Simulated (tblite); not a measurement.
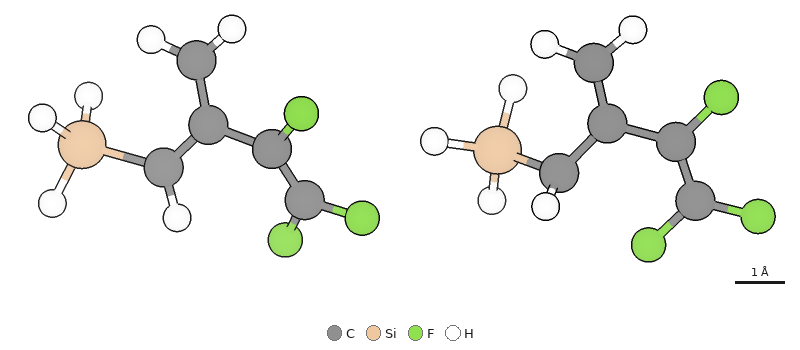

Two geometries of C5H6F3Si (multiplicity 2), drawn at one scale. One is the start of a relaxation, the other its converged end. A ball-and-stick model, seen at a tilt.

The calculation used GFN2-xTB geometry optimisation, gas phase in tblite 0.8.0. 

Which one is relaxed?

Answer. The left one is the relaxed one. The energy falls by 20.3 kcal/mol in 111 geometry steps. The largest move after the best rigid fit is that of an H atom, 1.42 Å. Largest moves by element: H 1.42 Å, F 1.09 Å, C 0.42 Å, Si 0.38 Å. Among the contacts that change: C–C 1.472 → 1.394 Å, C–C 1.321 → 1.373 Å, C–Si 1.824 → 1.871 Å, H–Si 1.503 → 1.461 Å. Bond angles that change, for instance: F–C–F 121.6° → 110.1°, C–C–Si 116.8° → 125.4°, C–C–F 116.8° → 125.4°. Among other motions, groups turn about C–C by about 25°. The run took 0.63 s on 1 thread of Arm Neoverse V2, on a shared host.
